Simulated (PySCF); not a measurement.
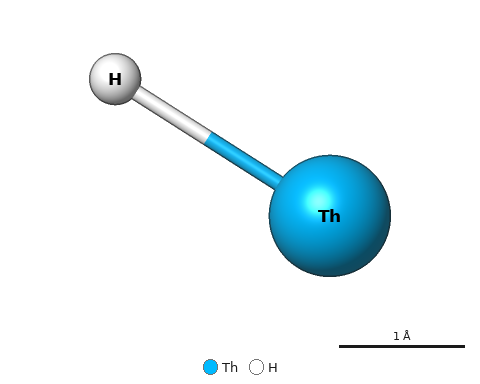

A diatomic species, drawn at its B3LYP/ANO-RCC-VDZP (UKS) bond length. Charge 0, doublet. Singly occupied orbitals: π↑. Program: PySCF 2.14.0; spin-free X2C-1e, Gaussian nucleus.

Give the equilibrium distance, the harmonic wavenumber and the dissociation energy to ground-configuration atoms with B3LYP/ANO-RCC-VDZP (UKS); HF/ANO-RCC-VDZP (ROHF); M06-2X/ANO-RCC-VDZP (UKS); PBE0/ANO-RCC-VDZP (UKS); SCS-MP2/ANO-RCC-VDZP (ROHF); r2SCAN/ANO-RCC-VDZP (UKS).

The species is ThH.

```tsv
level	r_e (Å)	ω_e (cm⁻¹)	D_e (eV)
B3LYP/ANO-RCC-VDZP (UKS)	2.037	1527	2.92
HF/ANO-RCC-VDZP (ROHF)	2.054	1542	2.00
M06-2X/ANO-RCC-VDZP (UKS)	2.033	1573	3.00
PBE0/ANO-RCC-VDZP (UKS)	2.031	1550	2.93
SCS-MP2/ANO-RCC-VDZP (ROHF)	2.006	1593	2.66
r2SCAN/ANO-RCC-VDZP (UKS)	2.045	1526	3.01
```

The determinant isn't a pure spin state (⟨S²⟩ up to 1.55).
